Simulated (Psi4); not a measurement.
# SiNH4 (SMILES [NH][SiH3]): U-wB97M-V/def2-TZVP

What is the energy change on altering one bond length of SiNH4 at U-wB97M-V/def2-TZVP? 

The results are computed with Psi4 1.11.

2 further runs of the same task are left out: 2 set aside as unsound or not needed.

## 1. Starting point

The species is SiNH4 (6 atoms), meant as a doublet with charge 0. As SMILES, `[NH][SiH3]`. Geometry: relaxed at PBE0-D4/def2-TZVP.

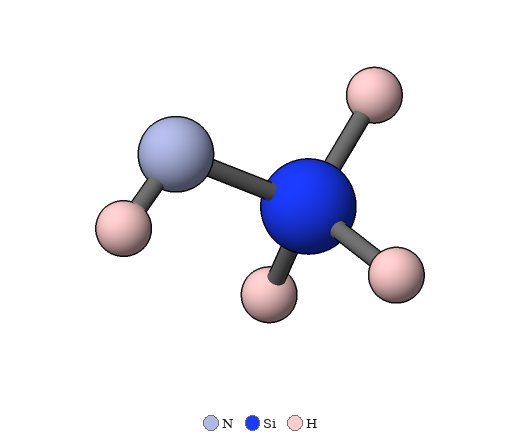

The structure, seen from a chosen angle (nitrogen light blue, silicon blue, hydrogen pink).

## 2. The energy at U-wB97M-V/def2-TZVP

Input file h4nsi.xyz:

```xyz
6
H4NSi
N      0.592100    -0.835200     0.909500
Si    -0.203700     0.347600    -0.110000
H      0.922800    -1.640700     0.372700
H     -1.310600    -0.282300    -0.885500
H      0.789500     0.911800    -1.068900
H     -0.748100     1.434800     0.736200
```

Input file run.py:

```python
import psi4

psi4.set_memory(1600000000)
psi4.set_num_threads(1)
psi4.core.set_output_file('psi4.out', False)

with open('h4nsi.xyz') as f:
    atoms = ''.join(f.readlines()[2:])
geom = psi4.geometry('0 2\n' + atoms + 'symmetry c1')

options = {'basis': 'def2-TZVP', 'reference': 'uks', 'puream': True, 'e_convergence': 1e-09, 'd_convergence': 1e-08, 'scf_type': 'pk', 'dft_radial_points': 99, 'dft_spherical_points': 590, 'maxiter': 200}
psi4.set_options(options)

E = psi4.energy("WB97M-V")
print(f'total energy {E:.8f} hartree = {E * 27.211386:.5f} eV')
```

Command:

```sh
$ python run.py
```

psi4.out:

```text
=> Loading Basis Set <=

    Name: DEF2-TZVP
    Role: ORBITAL
    Keyword: BASIS

         ---------------------------------------------------------
                                   SCF
                              UKS Reference
                        1 Threads,   1525 MiB Core
         ---------------------------------------------------------

  ==> Geometry <==

    Molecular point group: c1
    Full point group: C1

    Geometry (in Angstrom), charge = 0, multiplicity = 2:

       Center              X                  Y                   Z               Mass
    ------------   -----------------  -----------------  -----------------  -----------------
         N            0.543346551191    -0.801650132055     0.718107500861    14.003074004430
         SI          -0.252453448809     0.381149867945    -0.301392499139    27.976926534650
         H            0.874046551191    -1.607150132055     0.181307500861     1.007825032230
         H           -1.359353448809    -0.248750132055    -1.076892499139     1.007825032230
         H            0.740746551191     0.945349867945    -1.260292499139     1.007825032230
         H           -0.796853448809     1.468349867945     0.544807500861     1.007825032230

  Running in c1 symmetry.

  Rotational constants: A =      2.49779  B =      0.44813  C =      0.43841 [cm^-1]
  Rotational constants: A =  74881.95126  B =  13434.67642  C =  13143.31197 [MHz]
  Nuclear repulsion =   56.674425113493072

  Charge       = 0
  Multiplicity = 2
  Electrons    = 25
  Nalpha       = 13
  Nbeta        = 12

  ==> Algorithm <==

  SCF Algorithm Type is PK.
  DIIS enabled.
  MOM disabled.
  Fractional occupation disabled.
  Guess Type is SAD.
  Energy threshold   = 1.00e-09
  Density threshold  = 1.00e-08
  Integral threshold = 1.00e-12

  ==> Primary Basis <==

  Basis Set: DEF2-TZVP
    Blend: DEF2-TZVP
    Number of shells: 40
    Number of basis functions: 92
    Number of Cartesian functions: 102
    Spherical Harmonics?: true
    Max angular momentum: 3

  ==> DFT Potential <==

   => LibXC <=

    Version 7.1.2

   => Composite Functional: WB97M-V <=

    wB97M-V Hyb-GGA Exchange-Correlation Functional

    Deriv               =              1
    GGA                 =           TRUE
    Meta                =           TRUE

    Exchange Hybrid     =           TRUE
    MP2 Hybrid          =          FALSE

   => Exchange-Correlation Functionals <=

    1.0000   wB97M-V exchange-correlation functional

   => Exact (HF) Exchange <=

    0.8500            HF,LR [omega = 0.3000]
    0.1500               HF

   => LibXC Density Thresholds  <==

    XC_HYB_MGGA_XC_WB97M_V:  1.00E-13

   => VV10 Non-Local Parameters <=

    VV10 B              =     6.0000E+00
    VV10 C              =     1.0000E-02

   => Molecular Quadrature <=

    Radial Scheme          =       TREUTLER
    Pruning Scheme         =           NONE
    Nuclear Scheme         =       TREUTLER

    Blocking Scheme        =         OCTREE
    BS radius alpha        =              1
    Pruning alpha          =              1
    Radial Points          =             99
    Spherical Points       =            590
    Total Points           =         336197
    Total Blocks           =           2424
    Max Points             =            256
    Max Functions          =             91
    Weights Tolerance      =       1.00E-15

  ==> Integral Setup <==

  Using in-core PK algorithm.
   Calculation information:
      Number of atoms:                   6
      Number of AO shells:              40
      Number of primitives:             71
      Number of atomic orbitals:       102
      Number of basis functions:        92

      Integral cutoff                 1.00e-12
      Number of threads:                 1

  Performing in-core PK
  Using 27458343 doubles for integral storage.
  We computed 327622 shell quartets total.
  Whereas there are 336610 unique shell quartets.

  Computing range-separated integrals for PK
  We computed 327622 wK shell quartets total.
  Whereas there are 336610 wK unique shell quartets.

  ==> DiskJK: Disk-Based J/K Matrices <==

    J tasked:                  Yes
    K tasked:                  Yes
    wK tasked:                 Yes
    Omega:               3.000E-01
    Memory [MiB]:              546
    Schwarz Cutoff:          1E-12

  Cached 25.0% of DFT collocation blocks in 0.475 [GiB].

  Minimum eigenvalue in the overlap matrix is 2.3936868669E-03.
  Reciprocal condition number of the overlap matrix is 4.3375184439E-04.
    Using symmetric orthogonalization.

  ==> Pre-Iterations <==

  SCF Guess: Superposition of Atomic Densities via on-the-fly atomic UHF (no occupation information).

   -------------------------
    Irrep   Nso     Nmo
   -------------------------
     A         92      92
   -------------------------
    Total      92      92
   -------------------------

  ==> Iterations <==

                        Total Energy        Delta E     RMS |[F,P]|

   @UKS iter SAD:  -345.84246382750251   -3.45842e+02   0.00000e+00
   @UKS iter   1:  -346.37184310657756   -5.29379e-01   6.56637e-03 DIIS/ADIIS
   @UKS iter   2:  -346.35285803068683    1.89851e-02   7.05171e-03 DIIS/ADIIS
   @UKS iter   3:  -346.55445408575872   -2.01596e-01   6.25603e-04 DIIS/ADIIS
   @UKS iter   4:  -346.55924685973906   -4.79277e-03   3.10898e-04 DIIS/ADIIS
   @UKS iter   5:  -346.56086449331474   -1.61763e-03   1.03806e-04 DIIS/ADIIS
   @UKS iter   6:  -346.56122805982409   -3.63567e-04   2.65314e-05 DIIS
   @UKS iter   7:  -346.56124489114512   -1.68313e-05   8.45347e-06 DIIS
   @UKS iter   8:  -346.56124613066760   -1.23952e-06   2.09547e-06 DIIS
   @UKS iter   9:  -346.56124621139332   -8.07257e-08   7.52387e-07 DIIS
   @UKS iter  10:  -346.56124622729470   -1.59014e-08   4.62048e-07 DIIS
   @UKS iter  11:  -346.56124623930759   -1.20129e-08   3.71204e-07 DIIS
   @UKS iter  12:  -346.56124625617815   -1.68706e-08   1.95795e-07 DIIS
   @UKS iter  13:  -346.56124626182725   -5.64910e-09   6.06331e-08 DIIS
   @UKS iter  14:  -346.56124626208737   -2.60115e-10   1.46502e-08 DIIS
   @UKS iter  15:  -346.56124626209436   -6.99174e-12   5.52567e-09 DIIS
  Energy and wave function converged.

  ==> Post-Iterations <==

   Electrons on quadrature grid:
      Nalpha   =   13.0000000188 ; deviation = 1.876e-08
      Nbeta    =   12.0000000020 ; deviation = 2.015e-09
      Ntotal   =   25.0000000208 ; deviation = 2.077e-08

   @Spin Contamination Metric:   3.645595911E-03
   @S^2 Expected:                7.500000000E-01
   @S^2 Observed:                7.536455959E-01
   @S   Expected:                5.000000000E-01
   @S   Observed:                5.000000000E-01

    Orbital Energies [Eh]
    ---------------------

    Alpha Occupied:

       1A    -66.415005     2A    -14.529072     3A     -5.450256
       4A     -3.764160     5A     -3.763726     6A     -3.763155
       7A     -0.965987     8A     -0.656288     9A     -0.540229
      10A     -0.481597    11A     -0.457787    12A     -0.404013
      13A     -0.400281

    Alpha Virtual:

      14A      0.065161    15A      0.115584    16A      0.123905
      17A      0.134454    18A      0.143976    19A      0.224740
      20A      0.230804    21A      0.288356    22A      0.295467
      23A      0.312645    24A      0.327868    25A      0.357347
      26A      0.372203    27A      0.424899    28A      0.474820
      29A      0.489475    30A      0.508386    31A      0.540427
      32A      0.600628    33A      0.606505    34A      0.670845
      35A      0.692537    36A      0.954146    37A      0.963096
      38A      0.968066    39A      1.024910    40A      1.044628
      41A      1.069149    42A      1.088700    43A      1.109021
      44A      1.159190    45A      1.172969    46A      1.199877
      47A      1.216138    48A      1.305858    49A      1.356702
      50A      1.412855    51A      1.449856    52A      1.591325
      53A      1.619440    54A      1.650235    55A      1.654949
      56A      1.906397    57A      1.909778    58A      1.922363
      59A      1.983649    60A      2.024579    61A      2.082001
      62A      2.083781    63A      2.099730    64A      2.128248
      65A      2.227952    66A      2.255718    67A      2.303561
      68A      2.411085    69A      2.447426    70A      2.594234
      71A      2.602371    72A      2.826842    73A      2.844284
      74A      2.871369    75A      3.173850    76A      3.986034
      77A      4.003020    78A      4.069858    79A      4.154312
      80A      4.277560    81A      4.396904    82A      4.627148
      83A      4.721607    84A      4.826382    85A      4.928975
      86A      5.057019    87A      5.466651    88A      6.279242
      89A      6.298195    90A      6.628664    91A     11.150574
      92A     31.883539

    Beta Occupied:

       1A    -66.415286     2A    -14.511999     3A     -5.450495
       4A     -3.764553     5A     -3.764068     6A     -3.763451
       7A     -0.916498     8A     -0.649181     9A     -0.521737
      10A     -0.452682    11A     -0.452074    12A     -0.381564

    Beta Virtual:

      13A     -0.049601    14A      0.068432    15A      0.117789
      16A      0.134222    17A      0.136717    18A      0.147492
      19A      0.225079    20A      0.231088    21A      0.291750
      22A      0.297591    23A      0.328262    24A      0.332169
      25A      0.360894    26A      0.372896    27A      0.428688
      28A      0.477943    29A      0.511695    30A      0.513759
      31A      0.549130    32A      0.607784    33A      0.611509
      34A      0.677770    35A      0.692980    36A      0.966534
      37A      0.969380    38A      0.973819    39A      1.036401
      40A      1.046380    41A      1.074774    42A      1.090942
      43A      1.109007    44A      1.162272    45A      1.189556
      46A      1.202288    47A      1.232161    48A      1.307748
      49A      1.377525    50A      1.412387    51A      1.458866
      52A      1.599733    53A      1.633557    54A      1.667159
      55A      1.680940    56A      1.910596    57A      1.914882
      58A      1.939836    59A      1.989189    60A      2.030563
      61A      2.087651    62A      2.096573    63A      2.124758
      64A      2.140700    65A      2.266896    66A      2.291194
      67A      2.315446    68A      2.452310    69A      2.455872
      70A      2.607995    71A      2.623169    72A      2.836246
      73A      2.852732    74A      2.882469    75A      3.207709
      76A      4.048952    77A      4.069083    78A      4.148656
      79A      4.217812    80A      4.357317    81A      4.424968
      82A      4.715893    83A      4.822192    84A      4.913896
      85A      4.968588    86A      5.101866    87A      5.524138
      88A      6.279370    89A      6.297630    90A      6.630441
      91A     11.150987    92A     31.898352

    Final Occupation by Irrep:
              A
    DOCC [    12 ]
    SOCC [     1 ]
    NA   [    13 ]
    NB   [    12 ]

  @UKS Final Energy:  -346.56124626209436

   => Energetics <=

    Nuclear Repulsion Energy =             56.6744251134930721
    One-Electron Energy =                -590.2853586440472782
    Two-Electron Energy =                 208.6706342277749400
    DFT Exchange-Correlation Energy =     -21.7243132252733773
    Empirical Dispersion Energy =           0.0000000000000000
    VV10 Nonlocal Energy =                  0.1033662659583099
    Total Energy =                       -346.5612462620943575

  UHF NO Occupations:
  HONO-2 :   11  A 1.9995713
  HONO-1 :   12  A 1.9993836
  HONO-0 :   13  A 1.0000000
  LUNO+0 :   14  A 0.0006164
  LUNO+1 :   15  A 0.0004287
  LUNO+2 :   16  A 0.0004111
  LUNO+3 :   17  A 0.0003383

Computation Completed

Properties will be evaluated at   0.000000,   0.000000,   0.000000 [a0]

Properties computed using the SCF density matrix

 Multipole Moments:

 ------------------------------------------------------------------------------------
     Multipole            Electronic (a.u.)      Nuclear  (a.u.)        Total (a.u.)
 ------------------------------------------------------------------------------------

 L = 1.  Multiply by 2.5417464519 to convert [e a0] to [Debye]
 Dipole X            :          0.5066637           -0.5146409           -0.0079772
 Dipole Y            :         -0.7046440            0.5335579           -0.1710860
 Dipole Z            :          0.9853020           -1.5189854           -0.5336835
 Magnitude           :                                                    0.5604928

 ------------------------------------------------------------------------------------

	total time  =        117 seconds =       1.95 minutes
```

On the terminal:

```text
Memory set to   1.490 GiB by Python driver.
  Threads set to 1 by Python driver.
total energy -346.56124626 hartree = -9430.41184 eV
```

Run time: 2 min. Hardware: 1 thread of Intel Xeon Platinum 8488C (Sapphire Rapids), shared host; peak memory 0.94 GiB.

(Continued in part 2 of 2.)
